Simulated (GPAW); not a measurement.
**1T-NiSSe monolayer: simulated STM images**

Wanted: filled- and empty-state images of 1T-NiSSe monolayer, with its work function.

Method: GPAW, PAW setups; layer in a repeated cell with vacuum, relaxation of atoms and in-plane cell, in the first sound run; inputs show where later runs differ, in GPAW 26.7.0.

### Step 1. Set-up

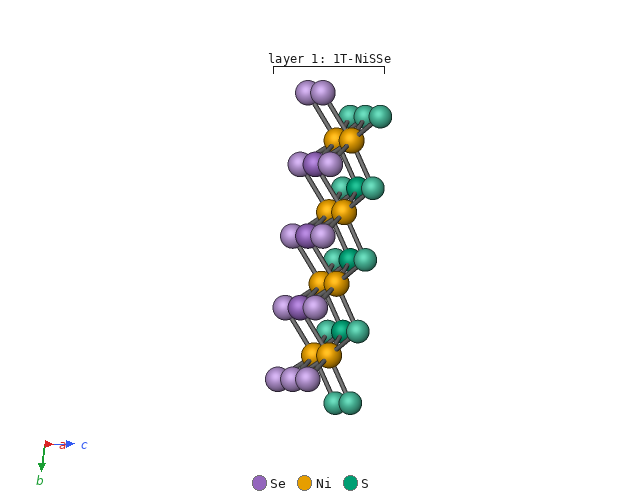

Start, viewed from the side, with the c axis across the page; selenium purple, nickel orange, sulfur teal. 1×3×1 cells are drawn. Some periodic images of atoms are drawn too.

The cell holds 3 atoms: 1 Se, 1 Ni and 1 S. Cell: a = 3.450 Å, b = 3.450 Å, c = 16.121 Å, α = 90.0°, β = 90.0°, γ = 120.0°. Vacuum lies along c.

### Step 2. Relaxing the atoms

Forces are removed first; all later runs use this geometry.

Input file run.py:

```python
import json
import numpy as np
from ase import Atoms
from ase.filters import FrechetCellFilter
from ase.optimize import BFGS
from gpaw import GPAW, PW

slab = Atoms(
    ['Se', 'Ni', 'S'],
    positions=[
        [1.72500, 0.99593, 7.00000],
        [0.00000, 0.00000, 8.22041],
        [-0.00000, 1.99186, 9.12102]],
    cell=[[3.45, 0.0, 0.0], [-1.725, 2.98779, 0.0], [0.0, 0.0, 16.121]],
    pbc=[True, True, True])

slab.calc = GPAW(mode=PW(600), xc='PBE', kpts={'size': (9, 9, 1), 'gamma': True},
                 occupations={'name': 'fermi-dirac', 'width': 0.05}, nbands='160%',
                 convergence={'density': 1e-05}, maxiter=200,
                 symmetry={'tolerance': 1e-3}, txt='slab.txt')
result = {}
# The in-plane cell is free; stress needs a cell that repeats along all three vectors
path = []
opt = BFGS(FrechetCellFilter(slab, mask=[1, 1, 0, 0, 0, 1]), maxstep=0.2)
opt.attach(lambda: path.append((slab.get_potential_energy(), slab.positions.tolist(), slab.get_forces().tolist())))
result['relaxed'] = bool(opt.run(fmax=0.02, steps=45))
result['path'] = path
result['cell'] = slab.cell.tolist()
print('in-plane lattice', slab.cell.cellpar().round(4)[[0, 1, 5]])
energy = slab.get_potential_energy()
fermi = slab.calc.get_fermi_level()
v = slab.calc.get_electrostatic_potential().mean((0, 1)) - fermi
n = slab.calc.get_pseudo_density().mean((0, 1))
L = slab.cell[2, 2]
z = np.arange(len(v)) * L / len(v)
low, high = slab.positions[:, 2].min(), slab.positions[:, 2].max()
below, above = np.interp([low - 4.8, high + 4.8], z, v)
slopes = [np.interp(x, z, np.gradient(v, z)) for x in (low - 4.8, high + 4.8)]
eps = np.array([[slab.calc.get_eigenvalues(k, s) for k in range(len(slab.calc.get_ibz_k_points()))]
                for s in range(slab.calc.get_number_of_spins())]) - fermi
top, bottom = eps[eps < 0].max(), eps[eps > 0].min()
dipole = slab.get_dipole_moment()[2]
print(f'energy {energy:.4f} eV, Fermi level {fermi:.4f} eV, dipole {dipole:.5f} e A')
print(f'potential 4.8 A off the faces, from the Fermi level: lower {below:.4f} eV, upper {above:.4f} eV')
print(f'slope of the potential there: lower {slopes[0]:.5f}, upper {slopes[1]:.5f} eV/A')
print(f'nearest levels on the mesh: {top:.4f} and {bottom:.4f} eV')
print('magnetic moment', round(slab.get_magnetic_moment(), 3))
result.update(energy=energy, fermi=fermi, dipole=dipole, below=below, above=above, slopes=slopes, edges=[top, bottom],
              z=z.tolist(), v=v.tolist(), n=n.tolist(), positions=slab.positions.tolist(),
              forces=slab.get_forces(apply_constraint=False).tolist(), moments=slab.get_magnetic_moments().tolist())
json.dump(result, open('result.json', 'w'))
```

The run is started by

```sh
$ OMP_NUM_THREADS=1 OPENBLAS_NUM_THREADS=1 python run.py
```

The log of the run:

```text
Step          Energy          fmax
BFGS:    0      -15.231366        2.410542
BFGS:    1      -15.368024        1.772952
BFGS:    2      -15.519446        0.351207
BFGS:    3      -15.525160        0.254054
BFGS:    4      -15.531927        0.296105
BFGS:    5      -15.539732        0.265979
BFGS:    6      -15.545250        0.154705
BFGS:    7      -15.547037        0.094632
BFGS:    8      -15.547402        0.066756
BFGS:    9      -15.547532        0.033684
BFGS:   10      -15.547566        0.009189
in-plane lattice [  3.4467   3.4467 120.    ]
energy -15.5469 eV, Fermi level -1.4553 eV, dipole -0.05861 e A
potential 4.8 A off the faces, from the Fermi level: lower 5.1197 eV, upper 5.3820 eV
slope of the potential there: lower -0.06416, upper -0.06389 eV/A
nearest levels on the mesh: -0.1551 and 0.2297 eV
magnetic moment 0.0
```

Elapsed: 4 min, on 1 thread of Arm Neoverse V2, shared host; peak memory 0.35 GiB.

This run has no spin polarisation, although Ni can carry a moment.

This step gave:

| Property | Result |
| --- | --- |
| dipole along the normal | -0.05861 e·Å |
| levels nearest the Fermi level on the mesh | -0.1551, 0.2297 eV from the Fermi level |

Electrostatic potential energy of an electron (without an applied field's), less the Fermi level, planar mean against z:

```tsv
z (Å)	electrostatic potential energy of an electron (without an applied field's), less the Fermi level, planar mean (eV)
0	5.25
1	5.19
2	5.12
3	5.06
4	4.98
5	4.72
6	1.10
7	-17.8
8	-9.00
9	-11.2
10	0.726
11	5.34
12	5.50
13	5.45
14	5.39
15	5.32
16	5.26
```

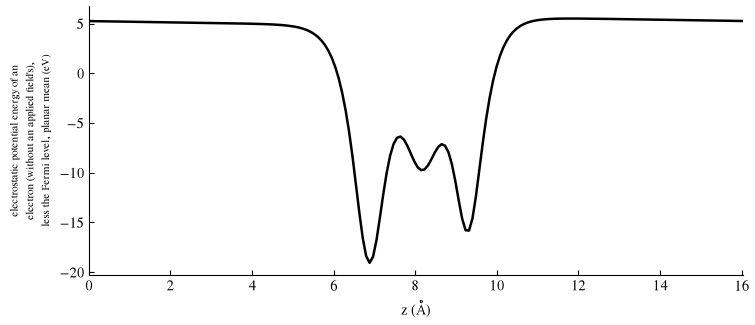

Electrostatic potential energy of an electron (without an applied field's), less the Fermi level, planar mean against z.

Pseudo valence density, planar mean against z:

```tsv
z (Å)	pseudo valence density, planar mean (e/Å³)
2	0
4	5.5e-4
6	0.165
8	1.75
10	0.220
12	6.0e-4
14	2.3e-6
```

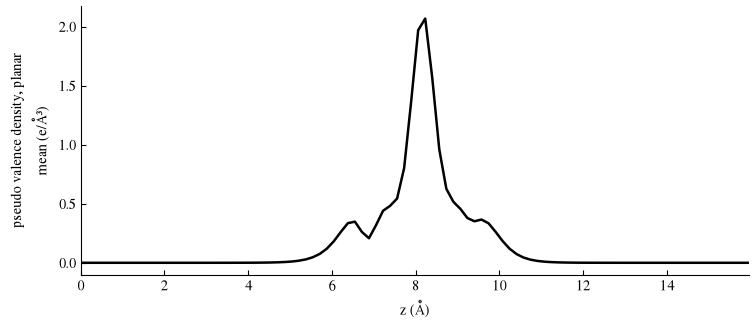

Pseudo valence density, planar mean against z.

The relaxation lowered the energy of the cell by 0.317 eV (energies extrapolated to zero smearing; the optimiser's log prints free energies). The largest force left on a free atom is 0.0092 eV/Å.

### Step 3. Plane waves, PBE

The work function is the vacuum plateau of the electrostatic potential less the Fermi level; a dipole layer lets the two faces have plateaus of their own.

This step: GPAW, PAW setups; slab in vacuum (GPAW 26.7.0).

The cell differs from the one that the last finished run ended in (c 16.121 → 16.422 Å).

Input file run.py:

```python
import json
import numpy as np
from ase import Atoms
from ase.dft.stm import STM
from gpaw import GPAW, PW

slab = Atoms(
    ['Se', 'Ni', 'S'],
    positions=[
        [1.72335, 0.99498, 7.00000],
        [0.00000, 0.00000, 8.28982],
        [-0.00000, 1.98995, 9.42239]],
    cell=[[3.4467, -0.0, 0.0], [-1.72335, 2.98493, 0.0], [0.0, 0.0, 16.4224]],
    pbc=[True, True, False])

slab.calc = GPAW(mode=PW(400), xc='PBE', kpts={'size': (9, 9, 1), 'gamma': True},
                 occupations={'name': 'fermi-dirac', 'width': 0.05}, nbands='160%',
                 convergence={'density': 1e-05}, maxiter=200,
                 poissonsolver={'dipolelayer': 'xy'},
                 symmetry={'tolerance': 1e-3}, txt='slab.txt')
result = {}
energy = slab.get_potential_energy()
fermi = slab.calc.get_fermi_level()
v = slab.calc.get_electrostatic_potential().mean((0, 1)) - fermi
n = slab.calc.get_pseudo_density().mean((0, 1))
L = slab.cell[2, 2]
z = np.arange(len(v)) * L / len(v)
low, high = slab.positions[:, 2].min(), slab.positions[:, 2].max()
below, above = np.interp([low - 4.8, high + 4.8], z, v)
slopes = [np.interp(x, z, np.gradient(v, z)) for x in (low - 4.8, high + 4.8)]
eps = np.array([[slab.calc.get_eigenvalues(k, s) for k in range(len(slab.calc.get_ibz_k_points()))]
                for s in range(slab.calc.get_number_of_spins())]) - fermi
top, bottom = eps[eps < 0].max(), eps[eps > 0].min()
dipole = slab.get_dipole_moment()[2]
print(f'energy {energy:.4f} eV, Fermi level {fermi:.4f} eV, dipole {dipole:.5f} e A')
print(f'potential 4.8 A off the faces, from the Fermi level: lower {below:.4f} eV, upper {above:.4f} eV')
print(f'slope of the potential there: lower {slopes[0]:.5f}, upper {slopes[1]:.5f} eV/A')
print(f'nearest levels on the mesh: {top:.4f} and {bottom:.4f} eV')
print('magnetic moment', round(slab.get_magnetic_moment(), 3))
result.update(energy=energy, fermi=fermi, dipole=dipole, below=below, above=above, slopes=slopes, edges=[top, bottom],
              z=z.tolist(), v=v.tolist(), n=n.tolist(), positions=slab.positions.tolist(),
              forces=slab.get_forces(apply_constraint=False).tolist(), moments=slab.get_magnetic_moments().tolist())

# Images need the states of the whole zone, up to time reversal
slab.calc = slab.calc.fixed_density(symmetry={'point_group': False}, txt='states.txt', nbands='220%',
                                    convergence={'bands': 'CBM+0.8'})
stm = STM(slab)
result['stm'] = []
for bias in [-0.5, 0.5]:
    height = high + 3.5
    current = stm.get_averaged_current(bias, height)
    x, y, h = stm.scan(bias, current)
    i, f = divmod(height / L * stm.ldos.shape[2], 1)
    I = abs((1 - f) * stm.ldos[:, :, int(i)] + f * stm.ldos[:, :, int(i) + 1])
    print(f'bias {bias} V: mean current at 3.5 A {current:.4e}, corrugation {np.ptp(h):.4f} A')
    result['stm'].append(dict(bias=bias, current=current, h=(h - high).tolist(), I=I.tolist()))
json.dump(result, open('result.json', 'w'))
```

The log of the run:

```text
energy -15.4869 eV, Fermi level -1.5289 eV, dipole -0.04159 e A
potential 4.8 A off the faces, from the Fermi level: lower 4.8911 eV, upper 5.6234 eV
slope of the potential there: lower -0.00031, upper 0.00003 eV/A
nearest levels on the mesh: -0.1563 and 0.2310 eV
magnetic moment 0.0
bias -0.5 V: mean current at 3.5 A 4.8803e-06, corrugation 0.1773 A
bias 0.5 V: mean current at 3.5 A 5.2269e-06, corrugation 0.2221 A
```

Run time: 53 s. Hardware: 1 thread; peak memory 0.29 GiB.

This step gave:

```
dipole along the normal                    : -0.04159 e·Å
levels nearest the Fermi level on the mesh : -0.1563, 0.2310 eV from the Fermi level
upper work function                        : 5.623 eV
lower work function                        : 4.891 eV
corrugation -0.5                           : 0.1773 Å
corrugation 0.5                            : 0.2221 Å
```

The electrostatic potential energy of an electron (without an applied field's), less the Fermi level, planar mean by z:

```tsv
z (Å)	electrostatic potential energy of an electron (without an applied field's), less the Fermi level, planar mean (eV)
0	5.26
1	4.89
2	4.89
3	4.89
4	4.88
5	4.74
6	2.22
7	-18.9
8	-7.91
9	-8.83
10	-1.43
11	5.29
12	5.61
13	5.62
14	5.62
15	5.62
16	5.62
```

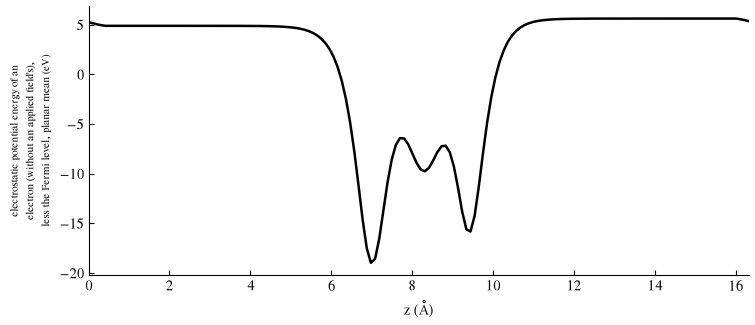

Electrostatic potential energy of an electron (without an applied field's), less the Fermi level, planar mean, plotted against z.

The pseudo valence density, planar mean by z:

```tsv
z (Å)	pseudo valence density, planar mean (e/Å³)
3	2.8e-5
4	4.2e-4
5	0.00696
6	0.122
7	0.217
8	1.31
9	0.537
10	0.275
11	0.0182
12	8.5e-4
13	4.7e-5
```

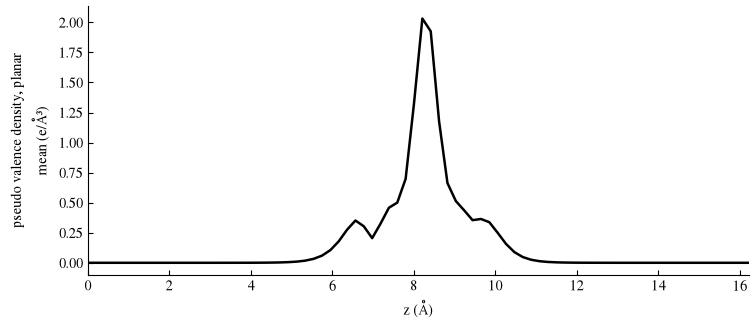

Pseudo valence density, planar mean against z.

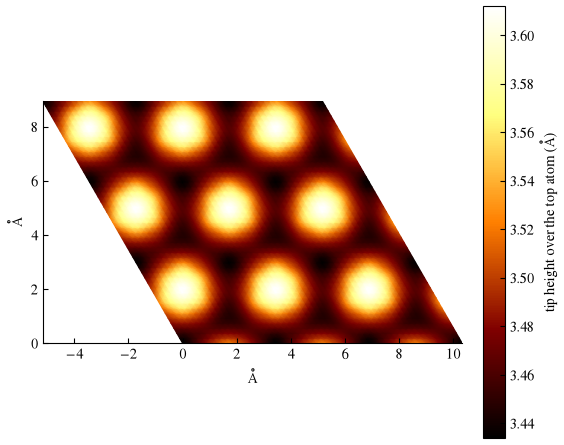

Tip height over the top atom over a1 and a2. Sample bias -0.5 V, constant current at the mean current 3.5 Å over the top atom. The cell is repeated, with its origin at the lower left corner.

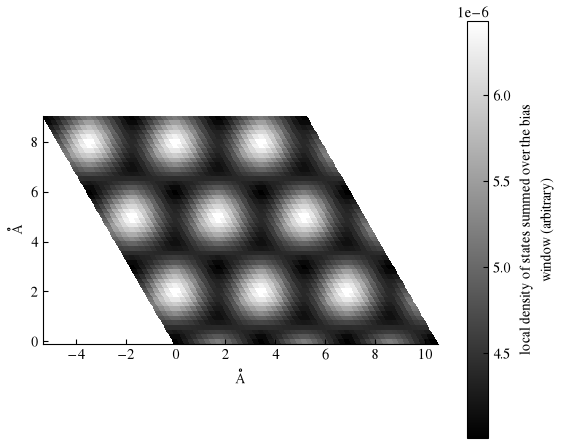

Local density of states summed over the bias window over a1 and a2. Sample bias -0.5 V, constant height 3.5 Å over the top atom. The cell is repeated, with its origin at the lower left corner.

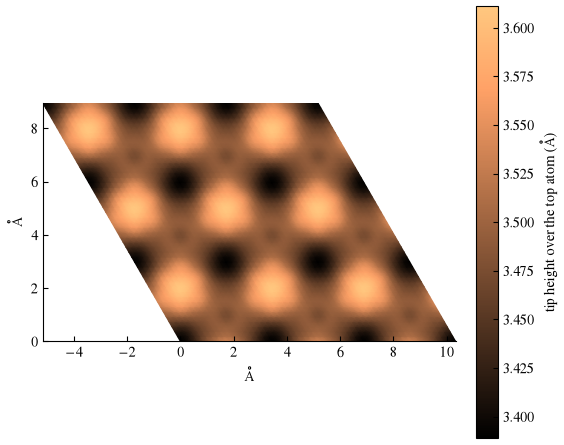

Tip height over the top atom over a1 and a2. Sample bias 0.5 V, constant current at the mean current 3.5 Å over the top atom. The cell is repeated, with its origin at the lower left corner.

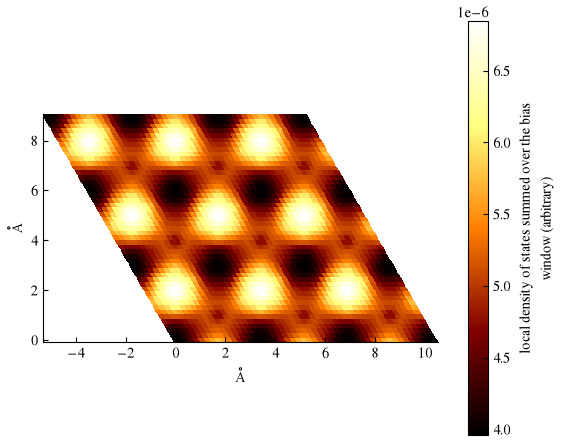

Local density of states summed over the bias window over a1 and a2. Sample bias 0.5 V, constant height 3.5 Å over the top atom. The cell is repeated, with its origin at the lower left corner.

The potential is flat to 3.1e-4 eV/Å where it is read, so the vacuum is wide enough.

### Step 4. Outcome

```json
{"work function, upper and lower face": "5.623 and 4.891 eV", "dipole along the normal": "-0.0416 e Å", "corrugation at -0.5 V": "0.177 Å", "corrugation at 0.5 V": "0.222 Å"}
```

**Reading.** The corrugation at constant current is largest at 0.5 V, where the tip height varies by 0.22 Å over the cell. Negative sample bias images filled states, positive bias empty ones. The two faces differ by 0.73 eV, the step that the slab's dipole makes (e p/(ε0 A) gives 0.73 eV), so the dipole layer is needed. The images are of Tersoff-Hamann type: an s-wave tip, no tip-sample forces, heights closer than in a microscope. The relaxation of atoms and cell ran in a fully periodic cell without the dipole layer, so the atoms of this polar layer felt a small spurious field. The runs had no spin polarisation, so a magnetic state, which thin layers of d-metal atoms can have, wasn't tested. The layer's cell and atoms come from the relaxation; spin-orbit coupling and temperature are left out.

[Logs are printed without paths, hosts, clocks, repeated set-up lines and the standing remarks that a program may print on its own settings, such as how far it seeks lower states.]

[Hosts, paths, dates, database ids (printed as entryN), source tags and the programs' standing remarks are cut or masked in the printed files.]
